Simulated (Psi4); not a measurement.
**SiH$_{2}$S: excited-state calculation**

SiH$_{2}$S, computed with TDHF/6-31G*, RHF, sfX2C (Psi4 1.11).

The geometry comes from this level: PBE0-D4/def2-TZVP.

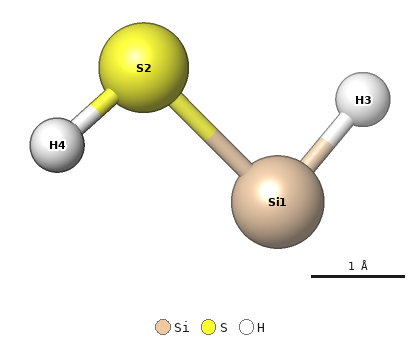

**Figure 1.** The input geometry (ball-and-stick view, seen at a tilt; atoms are numbered from 1 in the order of the input). Bond lengths as drawn: H–S 1.35 Å, H–Si 1.52 Å and S–Si 2.12 Å.

### The input (run.py)
```python
import psi4

psi4.set_memory('1600 MB')
psi4.set_num_threads(1)
psi4.core.set_output_file('h2ssi.out', False)

geom = psi4.geometry("""
Si
S 1 2.115322
H 1 1.524995 2 89.25273
H 2 1.345814 1 97.46595 3 -179.91323
units angstrom
symmetry c1
""")

psi4.set_options({
    'basis': '6-31G*',
    'scf_type': 'df',
    'tdscf_states': 6,
    'tdscf_tda': False,
    'relativistic': 'x2c',
})

E = psi4.energy('td-scf')
print('E =', round(E, 9))
```

Machine: 1 thread of AMD EPYC (Zen 3), 24 GiB of memory available, shared host.

Run as:
```bash
python run.py
```

### Output
```
Relativistic analytic gradients are not implemented yet, re-routing to finite differences.

   => Loading Basis Set <=

    Name: 6-31G*
    Role: ORBITAL
    Keyword: BASIS

         ---------------------------------------------------------
                                   SCF
                              RHF Reference
                        1 Threads,   1525 MiB Core
         ---------------------------------------------------------

  ==> Geometry <==

    Molecular point group: c1
    Full point group: C1

    Geometry (in Angstrom), charge = 0, multiplicity = 1:

       Center              X                  Y                   Z               Mass
    ------------   -----------------  -----------------  -----------------  -----------------
         SI          -0.000032868165    -0.003097777146    -1.129020924404    27.976926534650
         S           -0.000032868165    -0.003097777146     0.986301075596    31.972071174400
         H           -0.000032868165     1.521767522220    -1.109132012586     1.007825032230
         H            0.001987982901    -1.337500780372     1.161172067300     1.007825032230

  Running in c1 symmetry.

  Rotational constants: A =      4.24172  B =      0.24247  C =      0.22936 [cm^-1]
  Rotational constants: A = 127163.57921  B =   7268.94432  C =   6875.90331 [MHz]
  Nuclear repulsion =   73.393073615318968

  Charge       = 0
  Multiplicity = 1
  Electrons    = 32
  Nalpha       = 16
  Nbeta        = 16

  ==> Algorithm <==

  SCF Algorithm Type is DF.
  DIIS enabled.
  MOM disabled.
  Fractional occupation disabled.
  Guess Type is SAD.
  Energy threshold   = 1.00e-06
  Density threshold  = 1.00e-06
  Integral threshold = 1.00e-12

  ==> Primary Basis <==

  Basis Set: 6-31G*
    Blend: 6-31G*
    Number of shells: 20
    Number of basis functions: 42
    Number of Cartesian functions: 42
    Spherical Harmonics?: false
    Max angular momentum: 2

   => Loading Basis Set <=

    Name: (6-31G* AUX)
    Role: JKFIT
    Keyword: DF_BASIS_SCF

   => Loading Basis Set <=

    Name: (6-31G* AUX)
    Role: DECON
    Keyword: BASIS_RELATIVISTIC

  ==> Integral Setup <==

  DFHelper Memory: AOs need 0.005 GiB; user supplied 1.118 GiB.
  SCF_SUBTYPE=INCORE selected. In-core MEM_DF algorithm will be used.
  Using in-core AOs.

  ==> MemDFJK: Density-Fitted J/K Matrices <==

    J tasked:                   Yes
    K tasked:                   Yes
    wK tasked:                   No
    Memory [MiB]:              1144
    Algorithm:                 Core
    Schwarz Cutoff:           1E-12
    Mask sparsity (%):       0.4535
    Fitting Condition:        1E-10

   => Auxiliary Basis Set <=

  Basis Set: (6-31G* AUX)
    Blend: CC-PVDZ-JKFIT
    Number of shells: 90
    Number of basis functions: 310
    Number of Cartesian functions: 310
    Spherical Harmonics?: false
    Max angular momentum: 3

 OEINTS: Using relativistic (X2C) overlap, kinetic, and potential integrals.
         ------------------------------------------------------------
         Spin-Free X2C Integrals at the One-Electron Level (SFX2C-1e)
         ------------------------------------------------------------

  ==> X2C Options <==

    Computational Basis: 6-31G*
    X2C Basis: (6-31G* AUX)
    The X2C Hamiltonian will be computed in the X2C Basis

    Comparing only 42 out of 112 elements of H_Dirac

    The 1-norm of |H_X2C - H_Dirac| is: 79.326139641503

    WARNING: The X2C and Dirac Hamiltonians have substatially different eigenvalues!
             This is probably caused by the recontraction of the basis set.

  Minimum eigenvalue in the overlap matrix is 9.5386192543E-03.
  Reciprocal condition number of the overlap matrix is 1.8723427135E-03.
    Using symmetric orthogonalization.

  ==> Pre-Iterations <==

  SCF Guess: Superposition of Atomic Densities via on-the-fly atomic UHF (no occupation information).

   -------------------------
    Irrep   Nso     Nmo
   -------------------------
     A         42      42
   -------------------------
    Total      42      42
   -------------------------

  ==> Iterations <==

                           Total Energy        Delta E     RMS |[F,P]|

   @DF-RHF iter SAD:  -688.55350253987899   -6.88554e+02   0.00000e+00
   @DF-RHF iter   1:  -689.05095746328550   -4.97455e-01   3.92993e-03 DIIS/ADIIS
   @DF-RHF iter   2:  -689.07486170033053   -2.39042e-02   1.23061e-03 DIIS/ADIIS
   @DF-RHF iter   3:  -689.07715709205013   -2.29539e-03   4.02583e-04 DIIS/ADIIS
   @DF-RHF iter   4:  -689.07757431939046   -4.17227e-04   1.03606e-04 DIIS/ADIIS
   @DF-RHF iter   5:  -689.07761278105613   -3.84617e-05   3.76666e-05 DIIS
   @DF-RHF iter   6:  -689.07761895258295   -6.17153e-06   1.28481e-05 DIIS
   @DF-RHF iter   7:  -689.07761988505615   -9.32473e-07   3.06726e-06 DIIS
   @DF-RHF iter   8:  -689.07761993352074   -4.84646e-08   6.76395e-07 DIIS
  Energy and wave function converged.

  ==> Post-Iterations <==

    Orbital Energies [Eh]
    ---------------------

    Doubly Occupied:

       1A    -92.262398     2A    -68.989210     3A     -9.019688
       4A     -6.658012     5A     -6.656303     6A     -6.655192
       7A     -6.188727     8A     -4.266966     9A     -4.266022
      10A     -4.264443    11A     -0.987487    12A     -0.670667
      13A     -0.531559    14A     -0.461788    15A     -0.400637
      16A     -0.342547

    Virtual:

      17A      0.021001    18A      0.117871    19A      0.174451
      20A      0.213599    21A      0.298461    22A      0.377333
      23A      0.392846    24A      0.394521    25A      0.511042
      26A      0.528799    27A      0.558525    28A      0.653048
      29A      0.748551    30A      0.754427    31A      0.794784
      32A      0.866253    33A      0.896542    34A      0.978638
      35A      1.025825    36A      1.124280    37A      1.150309
      38A      1.317317    39A      1.375978    40A      1.506032
      41A      3.198353    42A      4.269463

    Final Occupation by Irrep:
              A
    DOCC [    16 ]
    NA   [    16 ]
    NB   [    16 ]

  @DF-RHF Final Energy:  -689.07761993352074

   => Energetics <=

    Nuclear Repulsion Energy =             73.3930736153189685
    One-Electron Energy =               -1099.6980224860365070
    Two-Electron Energy =                 337.2273289371967167
    Total Energy =                       -689.0776199335207366

Computation Completed

Properties will be evaluated at   0.000000,   0.000000,   0.000000 [a0]

Properties computed using the SCF density matrix

 Multipole Moments:

 ------------------------------------------------------------------------------------
     Multipole            Electronic (a.u.)      Nuclear  (a.u.)        Total (a.u.)
 ------------------------------------------------------------------------------------

 L = 1.  Multiply by 2.5417464519 to convert [e a0] to [Debye]
 Dipole X            :         -0.0015449            0.0018313            0.0002864
 Dipole Y            :         -0.4396564            0.1725952           -0.2670612
 Dipole Z            :         -0.2822798            0.0501993           -0.2320805
 Magnitude           :                                                    0.3538123

 ------------------------------------------------------------------------------------

	total time  =          1 seconds =       0.02 minutes

******************************************************************************************
**********                               WARNING                                **********
**********       The names of excited state variables changed between 1.5       **********
**********     and 1.6. For a quick solution, remove the symmetry specifier     **********
**********   from the variable name. For full details, see 'Notes on Psivars'   **********
**********                        in the documentation.                         **********
******************************************************************************************

         ---------------------------------------------------------
                         TDSCF excitation energies
         ---------------------------------------------------------

  ==> Options <==

     Residual threshold  : 1.0000e-04
     Initial guess       : denominators
     Reference           : RHF
     Solver type         : RPA (Hamiltonian)

  ==> Requested Excitations <==

      6 singlet states with A symmetry

  ==> Seeking the lowest 6 singlet states with A symmetry

                        Generalized Hamiltonian Solver

  ==> Options <==

    Max number of iterations        = 60
    Eigenvector tolerance           = 1.0000e-04
    Max number of expansion vectors = 1200

  => Iterations <=
                              Max[D[value]]     Max[|R|]   # vectors
  HamiltonianSolver iter   1:   3.10021e-01  1.87204e-01     24
  HamiltonianSolver iter   2:   1.12950e-02  4.22429e-02     36
  HamiltonianSolver iter   3:   4.02697e-04  8.48625e-03     48
  HamiltonianSolver iter   4:   1.10967e-05  1.61146e-03     60
  HamiltonianSolver iter   5:   2.50452e-07  7.33181e-04     72
  HamiltonianSolver iter   6:   1.77155e-06  4.04541e-03     78
  HamiltonianSolver iter   7:   6.46079e-06  2.81020e-03     80
  HamiltonianSolver iter   8:   7.15027e-07  6.71863e-04     82
  HamiltonianSolver iter   9:   2.15476e-08  1.05668e-04     84
  HamiltonianSolver iter  10:   5.00894e-10  6.64660e-05     86      Converged

******************************************************************************************
**********                               WARNING                                **********
**********  Length-gauge rotatory strengths are **NOT** gauge-origin invariant  **********
******************************************************************************************

                                    Excitation Energy         Total Energy        Oscillator Strength             Rotatory Strength
     #   Sym: GS->ES (Trans)        au              eV              au          au (length)    au (velocity)    au (length)    au (velocity)
    ---- -------------------- --------------- --------------- --------------- --------------- --------------- --------------- ---------------
     1        A->A (1 A)       0.12241         3.33087        -688.95521       0.0361          0.0829          0.0001          0.0001
     2        A->A (1 A)       0.21965         5.97698        -688.85797       0.0174          0.0029         -0.0004         -0.0002
     3        A->A (1 A)       0.22932         6.23998        -688.84830       0.0011          0.0005          0.0003          0.0000
     4        A->A (1 A)       0.25474         6.93184        -688.82288       0.4069          0.3994          0.0002          0.0002
     5        A->A (1 A)       0.28539         7.76589        -688.79223       0.0001          0.0000         -0.0007         -0.0007
     6        A->A (1 A)       0.30122         8.19658        -688.77640       0.1540          0.1338          0.0906          0.1064

Contributing excitations and de-excitations
Only contributions with abs(coeff) > 1.00e-01 will be printed:

Excited State    1 (1 A):   0.12241 au   372.23 nm f = 0.0361
  Sums of squares: Xssq =  1.015673e+00; Yssq =  1.567305e-02; Xssq - Yssq =  1.000000e+00
     16a  ->  17a    -0.994778 (98.958%)
     16a  ->  24a    -0.112643 ( 1.269%)
     16a  <-  17a     0.100503 ( 1.010%)

Excited State    2 (1 A):   0.21965 au   207.44 nm f = 0.0174
  Sums of squares: Xssq =  1.004745e+00; Yssq =  4.744677e-03; Xssq - Yssq =  1.000000e+00
     15a  ->  17a    -0.903401 (81.613%)
     16a  ->  18a    -0.374640 (14.035%)
     16a  ->  19a    -0.131124 ( 1.719%)

Excited State    3 (1 A):   0.22932 au   198.69 nm f = 0.0011
  Sums of squares: Xssq =  1.002555e+00; Yssq =  2.555199e-03; Xssq - Yssq =  1.000000e+00
     14a  ->  17a    -0.981155 (96.266%)
     14a  ->  24a    -0.118378 ( 1.401%)

Excited State    4 (1 A):   0.25474 au   178.86 nm f = 0.4069
  Sums of squares: Xssq =  1.008286e+00; Yssq =  8.285821e-03; Xssq - Yssq =  1.000000e+00
     14a  ->  18a    -0.131718 ( 1.735%)
     15a  ->  17a     0.355278 (12.622%)
     16a  ->  18a    -0.914973 (83.717%)

Excited State    5 (1 A):   0.28539 au   159.65 nm f = 0.0001
  Sums of squares: Xssq =  1.001957e+00; Yssq =  1.957282e-03; Xssq - Yssq =  1.000000e+00
     15a  ->  18a    -0.176774 ( 3.125%)
     15a  ->  19a     0.937287 (87.851%)
     15a  ->  20a    -0.260659 ( 6.794%)

Excited State    6 (1 A):   0.30122 au   151.26 nm f = 0.1540
  Sums of squares: Xssq =  1.003079e+00; Yssq =  3.078852e-03; Xssq - Yssq =  1.000000e+00
     14a  ->  18a    -0.170995 ( 2.924%)
     14a  ->  19a     0.148291 ( 2.199%)
     15a  ->  18a     0.631749 (39.911%)
     15a  ->  19a     0.133600 ( 1.785%)
     16a  ->  19a    -0.685643 (47.011%)

******************************************************************************************
**********                               WARNING                                **********
**********       The names of excited state variables changed between 1.5       **********
**********     and 1.6. For a quick solution, remove the symmetry specifier     **********
**********   from the variable name. For full details, see 'Notes on Psivars'   **********
**********                        in the documentation.                         **********
******************************************************************************************
```

### Standard output
```
E = -689.077619934
```

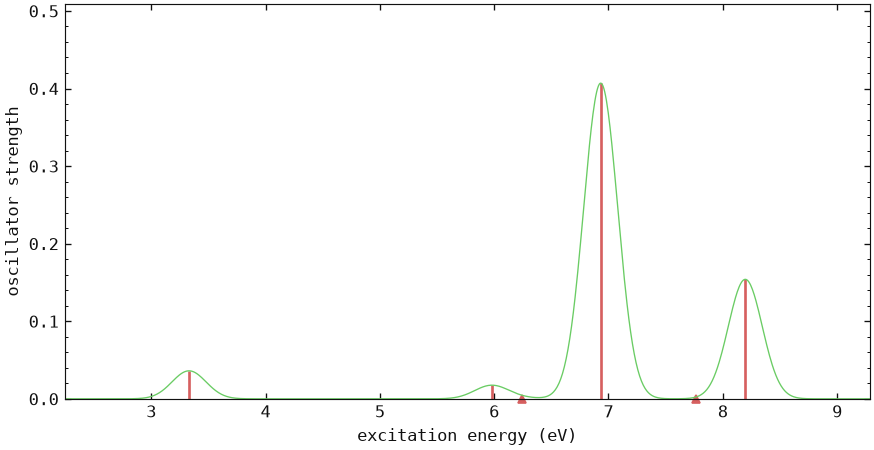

**Figure 2.** Computed excitations as sticks (degenerate states added up, dark ones marked on the axis), with a Gaussian envelope of 0.35 eV full width at half maximum, scaled to the tallest. Of the 6 states the lowest lies at 3.33 eV (f = 0.036); the strongest line is at 6.93 eV, or 179 nm (f = 0.407).

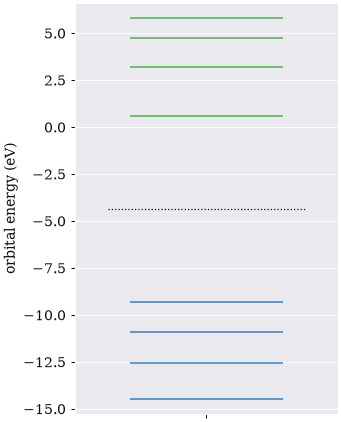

**Figure 3.** Orbital energies near the frontier; the dotted line parts filled from empty levels, and levels within 0.02 eV of each other stand side by side. Highest filled −9.32 eV, lowest empty 0.57 eV, 9.89 eV apart.

### Key numbers

| quantity | value |
| --- | --- |
| outcome | converged |
| total energy | −689.077620 hartree |
| basis functions | 42 |
| HOMO | −9.32 eV |
| LUMO | 0.57 eV |
| dipole moment | 0.90 D |
| lowest excitation | 3.33 eV |
| wall time | 2.6 s |
| peak memory | 0.2 GiB |
